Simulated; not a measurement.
# I(V) of Cu(111) + 1 layer Rh(111) / 4.0 Å vacuum / Cu(111)

Aim: the current through Cu(111) + 1 layer Rh(111) / 4.0 Å vacuum / Cu(111) against voltage, with the density solved under bias.

Calculated with an electronic-structure code; plane-wave DFT, PBE, PAW files; density and current solved under bias between two reservoirs (Landauer), atoms on ideal sites; PAW set soft_1.

## Step 1: Starting point

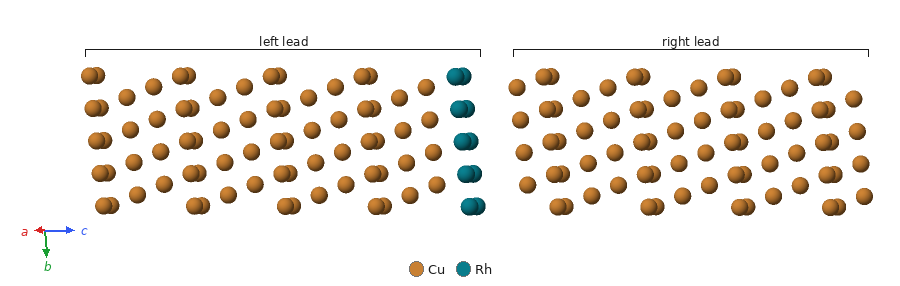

Start, viewed from the side, with the c axis across the page; copper orange, rhodium blue. 1×4×1 cells are drawn. Some periodic images of atoms are drawn too.

The cell holds 25 atoms: 24 Cu and 1 Rh. Its edges and angles: a = 2.556 Å, b = 2.556 Å, c = 66.175 Å, α = 90.0°, β = 90.0°, γ = 120.0°. It derives from Cu and Rh. Regions: left lead, 13 atoms (12 Cu and 1 Rh); right lead, 12 atoms (12 Cu). Vacuum lies along c.

## Step 2: Current against voltage

The density is solved on a 9×9 mesh with one point along the slab's normal, since vacuum closes the cell; the transmission takes a finer 26×26 mesh, because tunnelling weighs small parts of the zone. The current is taken at 300 K, and the energy step of 0.036 eV resolves that Fermi function; the density is filled with the wider smearing of 0.1 eV, which the coarser mesh needs. The outer part of each lead acts as a reservoir. Both signs of the bias are run because the two electrodes differ.

Contents of input.yaml:

```yaml
crystal:
  lattice:
    - [2.5561627297, 0.0, 0.0]
    - [-1.2780813649, 2.2137018601, 0.0]
    - [0.0, 0.0, 66.1748179745]
  atoms:
    - { symbol: Cu, position: [0.0, 0.0, 0.1057804194] }
    - { symbol: Cu, position: [0.3333333333, 0.6666666667, 0.1373195788] }
    - { symbol: Cu, position: [0.6666666667, 0.3333333333, 0.1688587381] }
    - { symbol: Cu, position: [0.0, 0.0, 0.2003978975] }
    - { symbol: Cu, position: [0.3333333333, 0.6666666667, 0.2319370568] }
    - { symbol: Cu, position: [0.6666666667, 0.3333333333, 0.2634762162] }
    - { symbol: Cu, position: [0.0, 0.0, 0.2950153755] }
    - { symbol: Cu, position: [0.3333333333, 0.6666666667, 0.3265545349] }
    - { symbol: Cu, position: [0.6666666667, 0.3333333333, 0.3580936942] }
    - { symbol: Cu, position: [0.0, 0.0, 0.3896328536] }
    - { symbol: Cu, position: [0.3333333333, 0.6666666667, 0.4211720129] }
    - { symbol: Cu, position: [0.6666666667, 0.3333333333, 0.4527111723] }
    - { symbol: Rh, position: [0.0, 0.0, 0.4868428738] }
    - { symbol: Cu, position: [0.6666666667, 0.3333333333, 0.5472888277] }
    - { symbol: Cu, position: [0.0, 0.0, 0.5788279871] }
    - { symbol: Cu, position: [0.3333333333, 0.6666666667, 0.6103671464] }
    - { symbol: Cu, position: [0.6666666667, 0.3333333333, 0.6419063058] }
    - { symbol: Cu, position: [0.0, 0.0, 0.6734454651] }
    - { symbol: Cu, position: [0.3333333333, 0.6666666667, 0.7049846245] }
    - { symbol: Cu, position: [0.6666666667, 0.3333333333, 0.7365237838] }
    - { symbol: Cu, position: [0.0, 0.0, 0.7680629432] }
    - { symbol: Cu, position: [0.3333333333, 0.6666666667, 0.7996021025] }
    - { symbol: Cu, position: [0.6666666667, 0.3333333333, 0.8311412619] }
    - { symbol: Cu, position: [0.0, 0.0, 0.8626804212] }
    - { symbol: Cu, position: [0.3333333333, 0.6666666667, 0.8942195806] }
kpoints:
  mp_grid: { grid: [9, 9, 1] }
hamiltonian:
  xc: pbe
  pseudopotentials: { kind: paw, paw: { folder: soft_1 } }
scf:
  occupations: { method: fermi_dirac, width: 0.1 }
  max_iter: 80
output:
  current_voltage:
    leads: [[5, 6], [18, 19]]
    bias: [0.5, -0.5, 1.0, -1.0]
    kmesh: [26, 26]
    de: 0.036
    electrode_ends: [12, 13]
  write_potential: true
  write_density: true
  volumetric_format: npy
  elf: true
```

Command:

```sh
dft run input.yaml --threads 4 --pin off --max-ram 15360MiB --backend cpu --events-out ev --progress --plain --runs-dir out
```

Numbers of over 12 decimals in the logs are rounded to 6 here.

The program printed:

```text
Engine: dft, aarch64-unknown-linux-gnu
Pseudopotentials: kind: paw
Pseudopotential: Cu, paw, valence charge 19, recommended cutoff 420 eV (normal), soft_1/Cu.paw
Pseudopotential: Rh, paw, valence charge 17, recommended cutoff 420 eV (normal), soft_1/Rh.paw
Functional definition: PBE
  parameter kappa = 0.804
  parameter beta = 0.066725
  exchange = pbe_x(kappa = kappa, mu = beta*pi^2/3)
  correlation = pbe_c(beta = beta)
Crystal: 25 atoms, lattice volume = 374.456 Å³
Basis set: ecut = 420 eV, 7475 PW (Γ)
Bands: 284, of which v1, the nominal top of the filled ones, is band 237 counted from 1 (236 counted from 0)
Symmetry: 6 space group operations
Space group: P3m1 (ITA 156), of the structure as read, at distance tolerance 7.2e-5 Å
k-points: 12 of 81 (time reversal used)
Non-local potential: Cu, projectors of the file, l = 0: 3, l = 1: 2, l = 2: 3, l = 3: 1
Non-local potential: Rh, projectors of the file, l = 0: 3, l = 1: 2, l = 2: 2, l = 3: 1
PAW form: soft (Blöchl's): semilocal exchange-correlation on the pseudo side does not see the compensation charge
PAW one-centre angular grid: Cu, 590 points (default); XC on 64 Gauss nodes
PAW one-centre angular grid: Rh, 590 points (default); XC on 64 Gauss nodes
Initial wavefunctions: pseudopotential atomic-orbital guess
Functional: x = pbe(κ = 0.804, μ = 0.219515), c = pbe(β = 0.066725)
SCF iter   1: F=—  HF=-165428.647812 eV  |F-HF|=—  |Δ(HF+E_count)|=         —  Δρ=2.45e-1  dr2=3.09e2  ethr=3.10e-3  ⟨swp⟩=5.1  Hψ=11368  notcnv=0  defer=243
preconditioner: auto → LDOS  [metal: Δε(μ)=0.026 eV  Ē_g=8.902 eV  σ=0.100 eV  W_gap=0.06  n_scr=58 (ndim 8)  ℏωp=31.7 eV  f_vac=0.196  D(μ)=13.18/eV (n_scr^D=52)  β→1.0]
SCF iter   2: F=—  HF=-165562.866917 eV  |F-HF|=—  |Δ(HF+E_count)|=    1.34e2  Δρ=4.76e-1  dr2=6.44e2  ethr=3.10e-3  ⟨swp⟩=4.0  Hψ=10728  notcnv=0  defer=348  recentre
SCF iter   3: F=—  HF=-165407.222049 eV  |F-HF|=—  |Δ(HF+E_count)|=    1.56e2  Δρ=6.11e-2  dr2=2.33e1  ethr=3.10e-3  ⟨swp⟩=4.0  Hψ=8941  notcnv=0  defer=373
SCF iter   4: F=—  HF=-165405.723817 eV  |F-HF|=—  |Δ(HF+E_count)|=    1.50e0  Δρ=2.76e-2  dr2=2.10e0  ethr=3.10e-3  ⟨swp⟩=2.5  Hψ=5283  notcnv=0  defer=358
SCF iter   5: F=—  HF=-165405.513509 eV  |F-HF|=—  |Δ(HF+E_count)|=   2.10e-1  Δρ=1.15e-2  dr2=4.37e-1  ethr=4.44e-4  ⟨swp⟩=2.0  Hψ=6464  notcnv=0  defer=362
SCF iter   6: F=—  HF=-165405.483443 eV  |F-HF|=—  |Δ(HF+E_count)|=   3.01e-2  Δρ=3.60e-3  dr2=9.30e-2  ethr=9.24e-5  ⟨swp⟩=2.0  Hψ=4615  notcnv=0  defer=362
SCF iter   7: F=—  HF=-165405.498577 eV  |F-HF|=—  |Δ(HF+E_count)|=   1.51e-2  Δρ=3.77e-3  dr2=3.20e-2  ethr=1.97e-5  ⟨swp⟩=2.0  Hψ=4708  notcnv=0  defer=362
[...]
bias -1 V, iteration 10: dr2 1.14e-6 eV, mean Fermi level 12.2698 eV
bias -1 V, iteration 11: dr2 1.25e-7 eV, mean Fermi level 12.2698 eV
bias -1 V, iteration 12: dr2 2.71e-8 eV, mean Fermi level 12.2698 eV
transmission: 252 of 2520 steps passed
transmission: 504 of 2520 steps passed
[...]
transmission: 2590 of 2590 steps passed
WARN: The output density's exchange-correlation potential varies sharply where the density is thin. Do not read a vacuum level from v_tot or v_xc, or from such a field of the output density. On a cell that repeats whose density bears no net charge and no dipole along the vacuum's axis use v_es (v_loc + v_h of the components); under efield.dipole_correction with no amplitude use v_es + v_field, which holds any externa [...]
SCF converged after 14 iterations
Free energy (F): -165405.493455 eV
Harris-Foulkes:  -165405.493455 eV  (|F-HF|=4.92e-8)
Internal energy: -165405.239581 eV  (E = F + TS)
E sigma→0 (E₀):  -165405.366518 eV
Entropy (-TS):   -0.253874 eV (-10.155 meV/atom)
Fermi energy:    12.245988 eV
--- Per-component energies (eV) ---
  E_band       = -10925.909429
  E_kinetic    = 6817.119916
  E_local      = -1195819.190598  (includes V_loc(G=0)·N_el)
  E_nonlocal   = 21666.084318
  E_hartree    = 588446.180677
  E_xc         = -1853.602170
  E_vxc        = -2385.749929  (∫ρ·V_xc dr)
  E_paw        = -47170.843298  (= ΣΔE_a)
  E_vpaw       = -18096.588640  (= ΣTr[D̂ρ^β])
  E_aug_tail   = 0.024300  (compensation charges beyond the density's cutoff)
  E_ewald      = 462508.987274
  E_smearing   = -0.253874  (= −TS)
  E_closure    = -0.000000  (closes the sum)
  Σ components = -165405.493455   (vs F -165405.493455, Δ=0.00e0)
--- Band table (eV; the first three rows and the last of 12) ---
  k-point 0: bands = [... 233 lower, 10.5556, 10.5677, 10.5677, 10.5994, 10.6446, 10.6446, 10.6471, 10.6471, ... 43 higher]
  k-point 1: bands = [... 233 lower, 10.5647, 10.5797, 10.6493, 10.6587, 10.6606, 10.6690, 10.7543, 10.7947, ... 43 higher]
  k-point 2: bands = [... 233 lower, 10.6676, 10.6757, 10.6938, 10.7951, 11.0296, 11.1679, 11.2316, 11.4544, ... 43 higher]
  k-point 11: bands = [... 233 lower, 15.5487, 15.5579, 15.5704, 15.5741, 15.6591, 15.6688, 15.6740, 15.6818, ... 43 higher]
--- Current–voltage curve ---
  leads      : [5, 6] from 7.00 to 29.96 and [18, 19] from 36.22 to 59.17 Å, reservoirs outside 21.61 and 44.57
  electrodes : end at 32.22 and 36.22 Å
  density    : 291 bands, filled at a thermal energy of 1.000e-1 eV; current at 300 K
  bias (V)   current (A)   every other point   every other energy   edges, levels   drop (V)   electrons moved   misfit (meV)   iterations
        +0      0.0000e0            0.0000e0             0.0000e0        0.0000e0     +0.000            0.00e0           44.1   9
      +0.5     4.2356e-6           4.0524e-6            4.2357e-6      2.4250e-12     +0.436           6.59e-3           42.5   11
      -0.5    -4.0684e-6          -4.2520e-6           -4.0685e-6      2.1436e-11     -0.448          -7.90e-3           45.9   9
        +1     9.2792e-6           9.1626e-6            9.2869e-6      1.6320e-11     +0.845           1.07e-2           45.1   13
        -1    -7.3013e-6          -7.4278e-6           -7.2997e-6      8.4735e-13     -0.900          -1.61e-2           48.0   12
  At 0 V the conductance is 8.1558e-6 S, 1.4413e14 S/m².
```

The job ended after 17 min (4 threads of Arm Neoverse V1, shared host; peak memory 3.3 GiB).

This step gave:

| Property | Result |
| --- | --- |
| free energy | -165405.4935 eV |
| energy at zero smearing | -165405.3665 eV |
| Fermi energy | 12.25 eV |
| conductance at 0 V | 1.44e14 S/m² |
| conductance at 0 V per cell | 0.1053 G₀ |
| current at 0.5 V | 4.24e-6 A |
| voltage drop at 0.5 V | 0.4363 V |
| current at -0.5 V | -4.07e-6 A |
| voltage drop at -0.5 V | -0.4477 V |
| current at 1 V | 9.28e-6 A |
| voltage drop at 1 V | 0.8448 V |
| current at -1 V | -7.30e-6 A |
| voltage drop at -1 V | -0.9001 V |
| cell area | 5.659 Å² |
| I/V at the lowest positive bias, per cell | 0.1093 G₀ |

Cell area 5.659 Å². Current through one cell, I against bias:

```
bias (V)  current through one cell, I (μA)
  -1.000                             -7.30
  -0.500                             -4.07
   0.000                                 0
   0.500                              4.24
   1.000                              9.28
```

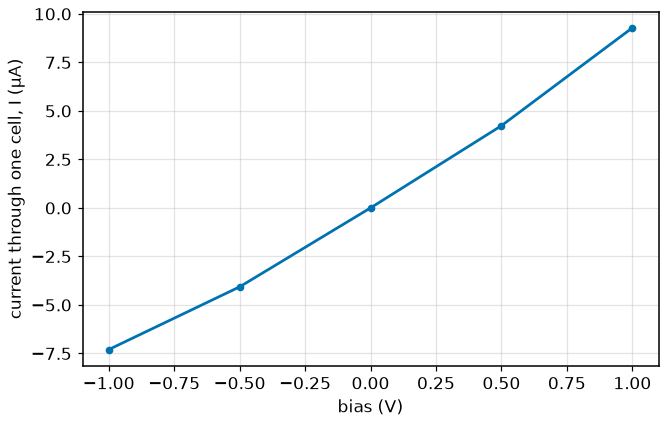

Current through one cell, I against bias.

Curves for up to five of the biases; the window between the two Fermi levels is ±V/2. Table of transmission per spin, zone mean by energy, zero at the mean Fermi level; read off at these points:

```
energy (eV)     0 V  0.5 V  -0.5 V    1 V    -1 V
     -0.792       -      -       -  0.158  0.0829
     -0.648       -      -       -  0.139  0.0832
     -0.504       -  0.144  0.0932  0.144  0.0755
     -0.360       -  0.110  0.0915  0.143  0.0974
     -0.216   0.103  0.108  0.0970  0.119  0.0988
     -0.180   0.106  0.109  0.0983  0.113  0.0967
     -0.072  0.0914  0.109   0.117  0.125  0.0935
      0.000   0.106  0.109   0.113  0.112  0.0905
      0.072   0.121  0.111   0.107  0.115  0.0909
      0.180   0.120  0.106   0.103  0.111  0.0933
      0.216   0.117  0.112   0.101  0.110  0.0936
      0.360       -  0.118   0.102  0.100  0.0980
      0.504       -  0.120   0.106  0.130  0.0973
      0.648       -      -       -  0.124  0.0982
      0.792       -      -       -  0.115  0.0970
```

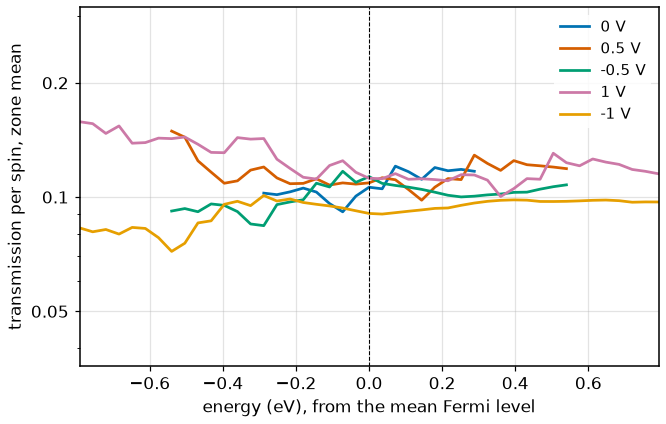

Transmission per spin, zone mean, plotted against energy.

The open channels of the leads at 0 V, zone mean by energy, zero at the Fermi level:

```
energy (eV)  channels left  channels right
     -0.288          0.786           0.786
     -0.252          0.786           0.786
     -0.216          0.786           0.786
     -0.180          0.786           0.786
     -0.144          0.786           0.786
     -0.108          0.786           0.786
     -0.072          0.786           0.786
     -0.036          0.803           0.803
      0.000          0.803           0.803
      0.036          0.803           0.803
      0.072          0.786           0.786
      0.108          0.786           0.786
      0.144          0.786           0.803
      0.180          0.803           0.803
      0.216          0.803           0.803
      0.252          0.848           0.848
      0.288          0.839           0.839
```

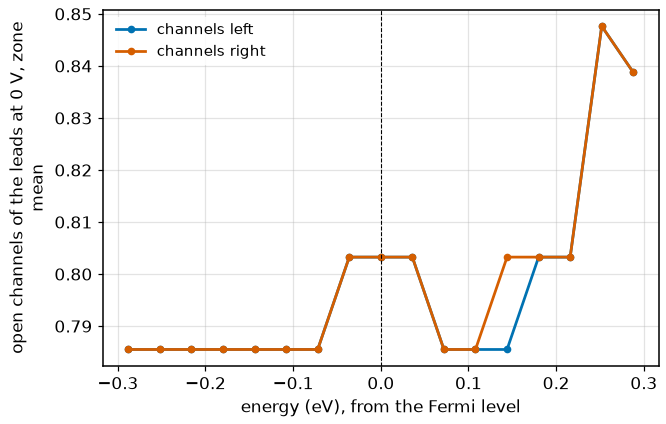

Open channels of the leads at 0 V, zone mean against energy.

The Hartree potential energy less that at 0 V, planar mean (0.5 V) oscillates, so the rows of the table below give means over windows of 5 Å about each position, cut where the curve ends. Its maxima inside the range that stand out by 2 % of the span (Å: eV): 6.8: 0.237, 32.3: 0.216, 37.3: -0.192. Its minima: 30.5: 0.192, 36.3: -0.216, 59.7: -0.255.

The Hartree potential energy less that at 0 V, planar mean by z; means over each step:

```
z (Å)  0.5 V (eV)  -0.5 V (eV)  1 V (eV)  -1 V (eV)
    0      0.0480      -0.0460    0.0945    -0.0926
    5       0.194       -0.195     0.385     -0.393
   10       0.231       -0.234     0.456     -0.474
   15       0.219       -0.225     0.427     -0.457
   20       0.210       -0.218     0.404     -0.442
   25       0.205       -0.216     0.394     -0.436
   30       0.202       -0.212     0.391     -0.426
   35     -0.0482       0.0676   -0.0658      0.159
   40      -0.216        0.225    -0.410      0.458
   45      -0.230        0.231    -0.450      0.461
   50      -0.238        0.239    -0.472      0.474
   55      -0.250        0.252    -0.500      0.500
   60      -0.237        0.240    -0.474      0.481
   65     -0.0926       0.0971    -0.185      0.196
```

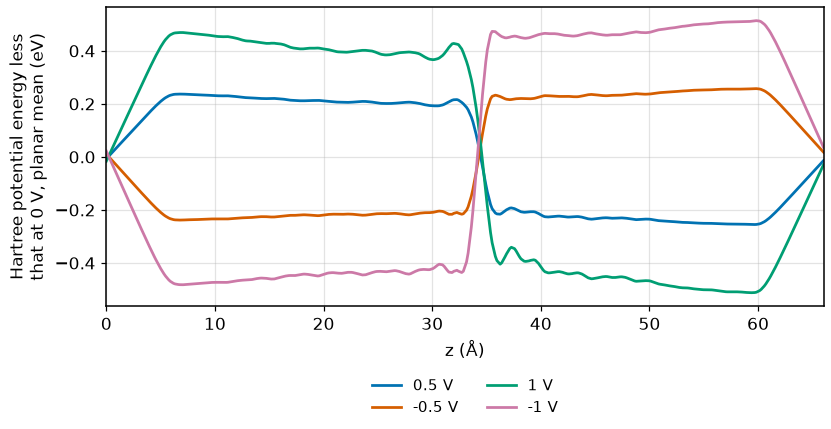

Hartree potential energy less that at 0 V, planar mean, plotted against z.

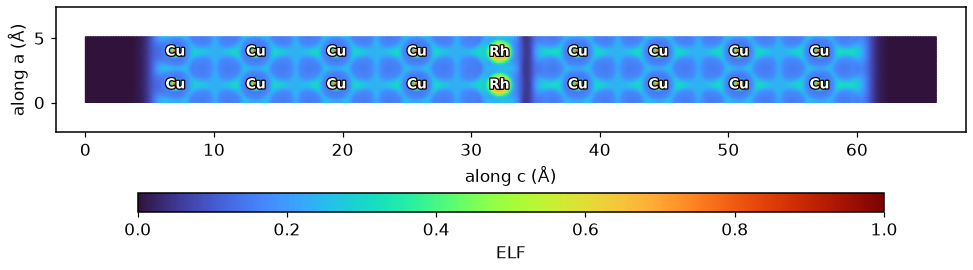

ELF in the ca plane at fractional y = 0.000, with atoms of Cu and Rh within 0.2 Å of it. It is the smooth field of the valence electrons, not physical close to the nuclei. The map starts off the cell's origin, so that atoms lie inside it.

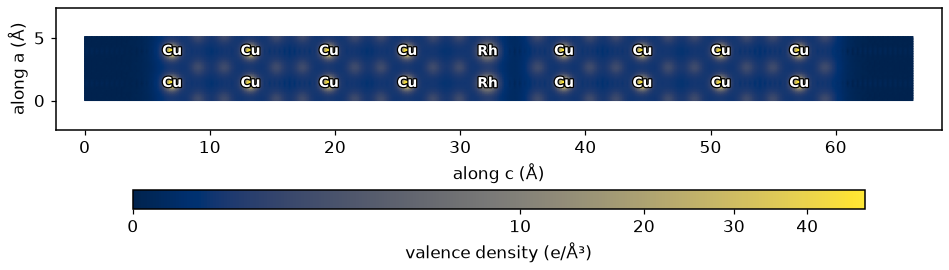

Valence density in the ca plane at fractional y = 0.000, with atoms of Cu and Rh within 0.2 Å of it. It is the smooth field of the valence electrons, not physical close to the nuclei. The map starts off the cell's origin, so that atoms lie inside it. The colour scale is stretched toward low values.

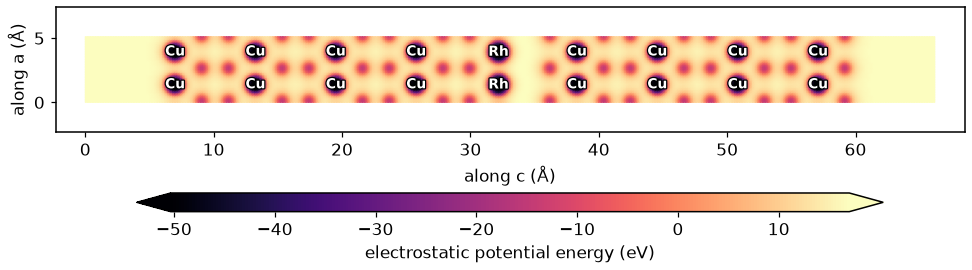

Electrostatic potential energy in the ca plane at fractional y = 0.000, with atoms of Cu and Rh within 0.2 Å of it. With pseudopotentials it is smooth inside the atoms' cores, unlike the true potential. The map starts off the cell's origin, so that atoms lie inside it.

The biased cycles converged, and the potential of a lead differs from one period to the next by at most 48 meV, within some hundredths of an eV as wanted.

By hand: at 1 V the transmission averages 0.119 per spin between −V/2 and V/2, so I ≈ G0 T V = 7.748×10⁻⁵ S × 0.119 × 1 V = 9.2e-6 A, against 9.3e-6 A from the program's sum.

## Step 3: Differences of the sweep

This step: plane-wave DFT, PBE, PAW files; density and current solved under bias between two reservoirs (Landauer), differences of the sweep; PAW set soft_1.

dI/dV by differences against bias:

```
bias (V)  dI/dV by differences (G0 a cell)
  -0.750                            0.0835
  -0.250                             0.105
   0.250                             0.109
   0.750                             0.130
```

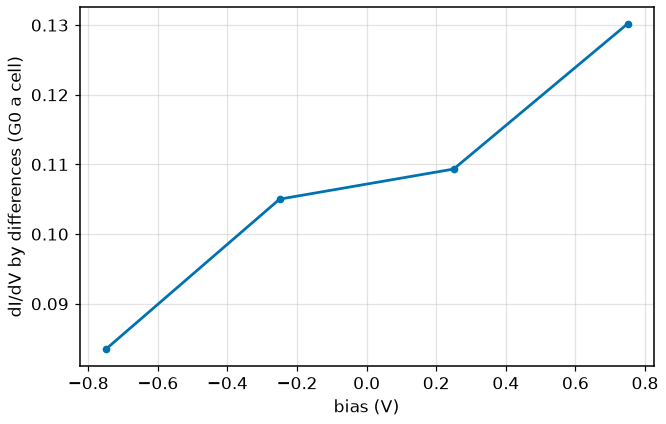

dI/dV by differences, plotted against bias.

Rectification, by row:

```
|V| (V)  I(+V) / |I(-V)|
    0.5            1.041
      1            1.271
```

## Step 4: Results

- conductance at 0 V: 1.4e14 S/m²
- current density at -1 V: -1.29e14 A/m²
- current density at -0.5 V: -7.19e13 A/m²
- current density at 0.5 V: 7.49e13 A/m²
- current density at 1 V: 1.64e14 A/m²
- voltage drop at 1 V: 0.845 V

In words: The junction passes 1.6e14 A/m² at 1 V and has a conductance of 1.4e14 S/m² at 0 V. With 0.11 G0 per surface cell the junction lies between tunnelling and contact. 84.5 % of the bias falls between the cuts in the two leads at 1 V, the rest at the reservoirs. From 0.5 to 1 V in size, I/V changes by a factor of 1.1 on the positive branch (near linear) and 0.90 on the negative one (near linear). At ±1 V the current is 1.3 times larger when the lower lead has the higher Fermi level, and the half mesh gives the same sense (1.2). On every other k-point the current differs by up to 4.5 % (at -0.5 V), a sign, though no proof, that the mesh serves. Rh(111) is compressed by 4.9 % in plane to fit Cu(111).

[Logs are printed without paths, hosts, clocks, repeated set-up lines and the standing remarks that a program may print on its own settings, such as how far it seeks lower states.]

[Hosts, paths, dates, database ids (printed as entryN), source tags and the programs' standing remarks are cut or masked in the printed files.]
